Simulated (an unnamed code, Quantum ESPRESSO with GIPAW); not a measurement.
# ²⁹Si MAS NMR of K₂Li₂B₄Si₇O₂₂ glass, calculated

Borosilicate glass of composition K₂Li₂B₄Si₇O₂₂, as a cell of 37 atoms that classical molecular dynamics quenched from the melt and PBE relaxed. GIPAW shieldings (PBE, Quantum ESPRESSO) of its 7 Si atoms became shifts by a line fitted to 11 measured values of crystals (zero: tetramethylsilane), with a scatter of 1.4 ppm. The spectrum is drawn for fast spinning at 14.1 T, each atom's line broadened by 4 ppm. The legend counts the atoms of each kind, Qⁿ having n bridging oxygens.

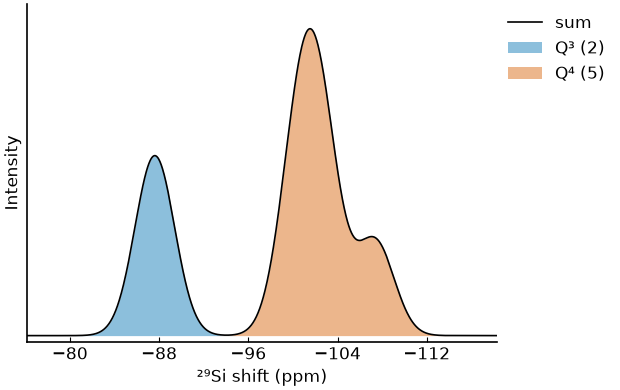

On average the isotropic shift is −87.6 ppm for Q³ and −102.7 ppm for Q⁴. Each atom has its own shift. A real glass has so many that they merge into a smooth band; with 7 atoms single humps mean little. Real glasses cool far more slowly; the model shows how kinds of atom differ, and its counts of them shouldn't be taken over.

Wall times in the study that this comes from, which may hold more runs than are used here (PBE, K2Li2Si7B4O22, 37 atoms), on shared hosts:

| program | run | k-mesh | cutoff | hardware | wall time |
| --- | --- | --- | --- | --- | --- |
| unnamed code | cell relaxation | 2×2×2 | 420 eV | 4 threads of Arm Neoverse V1 | 3.2 min |
| unnamed code | SCF and fields at the nuclei | 2×2×2 | 420 eV | 4 threads of Arm Neoverse V1 | 22 s |

Each time is that of one step. Some steps read the files of earlier runs, which need not all be listed here.

[This study's Quantum ESPRESSO runs used a patched development version (8.0dev).]
